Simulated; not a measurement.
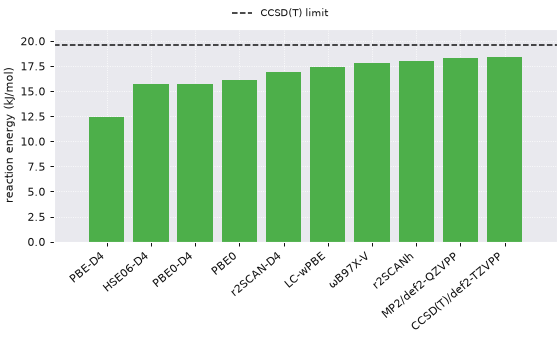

Electronic reaction energy of InBH₃OF (FB[O][InH2]) + CH₄OS (OCS) → CH₄BFOS (FBOCS) + InH₃O ([OH][InH2]) (SMILES in brackets) at several levels (functionals in def2-TZVPP unless a basis is named), isolated molecules at PBE0-D4 triple-zeta geometries, minima by their frequencies, no zero-point or thermal terms. The line is frozen-core CCSD(T) at the basis limit (MP2 extrapolated from triple and quadruple zeta, plus CCSD(T) less MP2 in a smaller set). No dispersion term is added to PBE0, LC-wPBE and r2SCANh. The distance of MP2/def2-QZVPP and CCSD(T)/def2-TZVPP to the limit includes basis error. Core potentials past Kr.

**What range do the values span, the line included?**

From 12.4 kJ/mol (PBE-D4) to 19.6 kJ/mol (CCSD(T) limit).

**Which level comes closest to the line (CCSD(T) limit), and which misses most?**

Closest CCSD(T)/def2-TZVPP (18.4 kJ/mol), against 19.6 kJ/mol; farthest PBE-D4 (12.4 kJ/mol).

Caveats: outer-core shells are correlated without core-valence functions, which makes the correlated values less sure; spin-orbit coupling is left out, and with In it can shift these values; one conformer of each flexible molecule.
